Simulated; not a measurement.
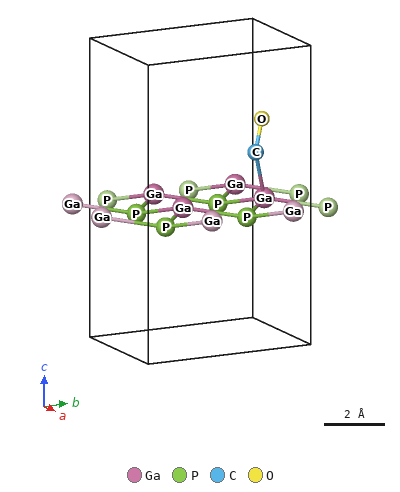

The input geometry (ball-and-stick view of the cell of the calculation, with the vacuum cut short, seen slightly off an axis; neighbours outside the cell are drawn fainter). An atom can appear more than once, as a periodic image.

## Ga₄P₄CO: single-point calculation

- system: Ga₄P₄CO (slab, 10 atoms in the cell)
- method: DFT PBE+D3(BJ), scalar-relativistic, plane waves, PAW, PAW set soft_1

The run did not end well.

### Input file
```yaml
crystal:
  lattice:
    - [7.7624158695, 0.0, 0.0]
    - [-3.8812079347, 6.7224493377, 0.0]
    - [0.0, 0.0, 18.3968054313]
  atoms:
    - { symbol: Ga, position: [0.1666666667, 0.3333333333, 0.2389983113] }
    - { symbol: Ga, position: [0.1666666667, 0.8333333333, 0.2389983113] }
    - { symbol: Ga, position: [0.6666666667, 0.3333333333, 0.2389983113] }
    - { symbol: Ga, position: [0.6666666667, 0.8333333333, 0.2389983113] }
    - { symbol: P, position: [0.3333333333, 0.1666666667, 0.2174290539] }
    - { symbol: P, position: [0.3333333333, 0.6666666667, 0.2174290539] }
    - { symbol: P, position: [0.8333333333, 0.1666666667, 0.2174290539] }
    - { symbol: P, position: [0.8333333333, 0.6666666667, 0.2174290539] }
    - { symbol: C, position: [0.75, 0.75, 0.3308620866] }
    - { symbol: O, position: [0.75, 0.7886774037, 0.3917679848] }
basis:
  ecutwfc: 420
kpoints:
  mp_grid: { grid: [6, 6, 1] }
hamiltonian:
  xc: pbe
  pseudopotentials: { kind: paw, paw: { folder: soft_1 } }
  dispersion: d3bj
scf:
  occupations: { method: gaussian, width: 0.05 }
output:
  forces: true
  eigenvalues: true
efield:
  axis: 3
  dipole_correction: true
  ramp_width: 0.04
```

Launched with:
```bash
dft run input.yaml --threads 1 --pin off --max-ram 3072MiB --backend cpu --events-out ev --progress --plain --runs-dir out
```

### Output
```
Engine: dft, aarch64-unknown-linux-gnu
Pseudopotentials: kind: paw
Pseudopotential: Ga, paw, valence charge 13, recommended cutoff 420 eV (normal), [file]
Pseudopotential: P, paw, valence charge 5, recommended cutoff 420 eV (normal), [file]
Pseudopotential: C, paw, valence charge 4, recommended cutoff 420 eV (normal), [file]
Pseudopotential: O, paw, valence charge 6, recommended cutoff 420 eV (normal), [file]
Functional definition: PBE
  parameter kappa = 0.804
  parameter beta = 0.06672455060314922
  exchange = pbe_x(kappa = kappa, mu = beta*pi^2/3)
  correlation = pbe_c(beta = beta)
Crystal: 10 atoms, lattice volume = 959.990 Å³
Basis set: ecut = 420 eV, 18751 PW (Γ), exchange–correlation on 108×108×250 points (8 copies of the dense FFT grid, shifted against one another)
Bands: 51, of which v1, the nominal top of the filled ones, is band 41 counted from 1 (40 counted from 0)
Symmetry: 1 space group operations
Space group: P1 (ITA 1), of the structure as read, at distance tolerance 9.9e-5 Å
k-points: 20 of 36 (time reversal used)
Non-local potential: Ga, projectors of the file, l = 0: 2, l = 1: 2, l = 2: 3, l = 3: 1
Non-local potential: P, projectors of the file, l = 0: 2, l = 1: 2, l = 2: 1
Non-local potential: C, projectors of the file, l = 0: 2, l = 1: 2, l = 2: 1
Non-local potential: O, projectors of the file, l = 0: 2, l = 1: 2, l = 2: 1
PAW form: soft (Blöchl's): semilocal exchange-correlation on the pseudo side does not see the compensation charge
PAW one-centre angular grid: Ga, 590 points (default); XC on 64 Gauss nodes
PAW one-centre angular grid: P, 110 points (default); XC on 64 Gauss nodes
PAW one-centre angular grid: C, 110 points (default); XC on 64 Gauss nodes
PAW one-centre angular grid: O, 110 points (default); XC on 64 Gauss nodes
Initial density: superposition of atomic densities (neutral atoms: chi_scale 0, normalization atom)
Initial wavefunctions: pseudopotential atomic-orbital guess
Functional: x = pbe(κ = 0.804, μ = 0.2195149727645171), c = pbe(β = 0.06672455060314922)
SCF iter   1: F=—  HF=-18973.574888 eV  |F-HF|=—  |Δ(HF+E_count)|=         —  Δρ=2.84e-2  dr2=9.02e0  ethr=3.10e-3  p=0.000 e·Å  D=4.31e-7 V/Å  ΔV_dip=-0.00 eV  dr2_dipole=3.89e-2  V_vac-E_F(+/−)=6.01/6.01 eV  ⟨swp⟩=10.1  Hψ=5006  notcnv=0  defer=8
efield: sawtooth ramp at fractional position 0.7846 (placed from the atoms, in the widest stretch of the axis that holds none; the zero of the levels goes with the place), width 0.0400; the density the first Hamiltonian is built on has a dipole p = 0.000 e·Å; the dipole correction subtracts the counter field D = 4.31e-7 V/Å, which shifts the + side's vacuum level by -0.00 eV against the − side's; the planar-averaged density in the ramp window peaks in size at 1.7e-6 e/Å³
preconditioner: auto → Resta (q_TF=auto, 1.811 Å⁻¹)  ε∞=1.7  [insulator: Δε(μ)=0.933 eV  Ē_g=12.620 eV  σ=0.050 eV  W_gap=1.00  n_scr=94 (ndim 8)  ℏωp=10.7 eV  f_vac=0.702  D(μ)=0.00/eV (n_scr^D=0)  ε∞_Penn≈1.7  vacuum switching on, ρ_ref=1.2e-2 e/Å³]
SCF iter   2: F=—  HF=-18971.341338 eV  |F-HF|=—  |Δ(HF+E_count)|=    2.23e0  Δρ=1.49e-2  dr2=1.66e0  ethr=3.10e-3  p=0.175 e·Å  D=3.29e-2 V/Å  ΔV_dip=-0.61 eV  dr2_dipole=1.10e-4  V_vac-E_F(+/−)=4.83/5.43 eV  ⟨swp⟩=3.0  Hψ=2242  notcnv=0  defer=79
SCF iter   3: F=—  HF=-18971.208517 eV  |F-HF|=—  |Δ(HF+E_count)|=   1.33e-1  Δρ=9.90e-3  dr2=9.92e-1  ethr=2.03e-3  p=0.211 e·Å  D=3.97e-2 V/Å  ΔV_dip=-0.73 eV  dr2_dipole=2.32e-2  V_vac-E_F(+/−)=4.31/5.04 eV  ⟨swp⟩=3.2  Hψ=2217  notcnv=0  defer=69
SCF iter   4: F=—  HF=-18971.074276 eV  |F-HF|=—  |Δ(HF+E_count)|=   1.34e-1  Δρ=4.34e-3  dr2=2.16e-1  ethr=1.21e-3  p=0.084 e·Å  D=1.59e-2 V/Å  ΔV_dip=-0.29 eV  dr2_dipole=2.26e-2  V_vac-E_F(+/−)=4.51/4.80 eV  ⟨swp⟩=3.0  Hψ=2181  notcnv=0  defer=73
SCF iter   5: F=—  HF=-18971.047396 eV  |F-HF|=—  |Δ(HF+E_count)|=   2.69e-2  Δρ=1.31e-3  dr2=1.98e-2  ethr=2.63e-4  p=0.176 e·Å  D=3.32e-2 V/Å  ΔV_dip=-0.61 eV  dr2_dipole=1.57e-3  V_vac-E_F(+/−)=4.28/4.89 eV  ⟨swp⟩=3.1  Hψ=1496  notcnv=0  defer=69
SCF iter   6: F=—  HF=-18971.046502 eV  |F-HF|=—  |Δ(HF+E_count)|=   8.94e-4  Δρ=4.44e-4  dr2=1.36e-3  ethr=2.41e-5  p=0.156 e·Å  D=2.93e-2 V/Å  ΔV_dip=-0.54 eV  dr2_dipole=6.89e-7  V_vac-E_F(+/−)=4.28/4.82 eV  ⟨swp⟩=2.0  Hψ=1296  notcnv=0  defer=69
SCF iter   7: F=—  HF=-18971.046802 eV  |F-HF|=—  |Δ(HF+E_count)|=   3.00e-4  Δρ=1.61e-4  dr2=1.82e-4  ethr=1.66e-6  p=0.155 e·Å  D=2.92e-2 V/Å  ΔV_dip=-0.54 eV  dr2_dipole=1.66e-7  V_vac-E_F(+/−)=4.28/4.81 eV  ⟨swp⟩=2.0  Hψ=1279  notcnv=0  defer=69
SCF iter   8: F=—  HF=-18971.046929 eV  |F-HF|=—  |Δ(HF+E_count)|=   1.27e-4  Δρ=5.26e-5  dr2=2.77e-5  ethr=2.22e-7  p=0.154 e·Å  D=2.91e-2 V/Å  ΔV_dip=-0.54 eV  dr2_dipole=3.75e-8  V_vac-E_F(+/−)=4.28/4.81 eV  ⟨swp⟩=2.0  Hψ=1771  notcnv=0  defer=69
SCF iter   9: F=—  HF=-18971.046826 eV  |F-HF|=—  |Δ(HF+E_count)|=   1.03e-4  Δρ=1.63e-5  dr2=2.50e-6  ethr=3.38e-8  p=0.154 e·Å  D=2.91e-2 V/Å  ΔV_dip=-0.54 eV  dr2_dipole=3.79e-8  V_vac-E_F(+/−)=4.28/4.81 eV  ⟨swp⟩=2.0  Hψ=1828  notcnv=0  defer=69
SCF iter  10: F=—  HF=-18971.046828 eV  |F-HF|=—  |Δ(HF+E_count)|=   2.27e-6  Δρ=6.82e-6  dr2=3.72e-7  ethr=3.05e-9  p=0.155 e·Å  D=2.91e-2 V/Å  ΔV_dip=-0.54 eV  dr2_dipole=2.53e-9  V_vac-E_F(+/−)=4.28/4.81 eV  ⟨swp⟩=2.0  Hψ=1391  notcnv=0  defer=69
SCF iter  11: F=—  HF=-18971.046829 eV  |F-HF|=—  |Δ(HF+E_count)|=   4.12e-7  Δρ=2.34e-6  dr2=1.16e-7  ethr=1.22e-10  p=0.154 e·Å  D=2.91e-2 V/Å  ΔV_dip=-0.54 eV  dr2_dipole=3.93e-9  V_vac-E_F(+/−)=4.28/4.81 eV  ⟨swp⟩=19.9  Hψ=5950  notcnv=0
```

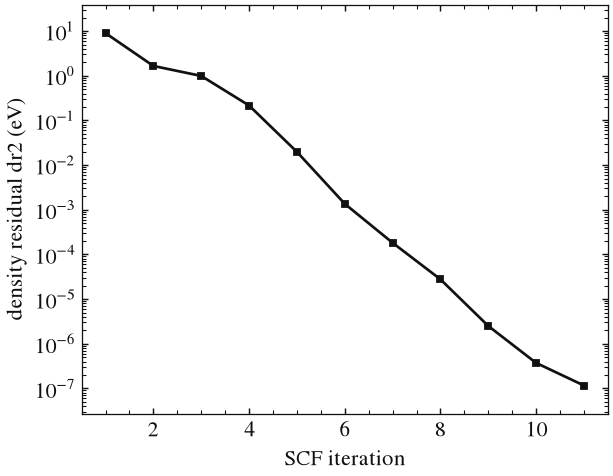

Convergence of the self-consistent field: density residual dr2 against the SCF iteration. The run ended after 11 iterations.

### Outcome

```tsv
quantity	value
outcome	stopped at the time limit
hardware	1 thread of Arm Neoverse V2, 24 GiB of memory available, shared host
wall time	91 s
peak memory	1.2 GiB
```

The run was cut off by its time limit, so the output is incomplete.
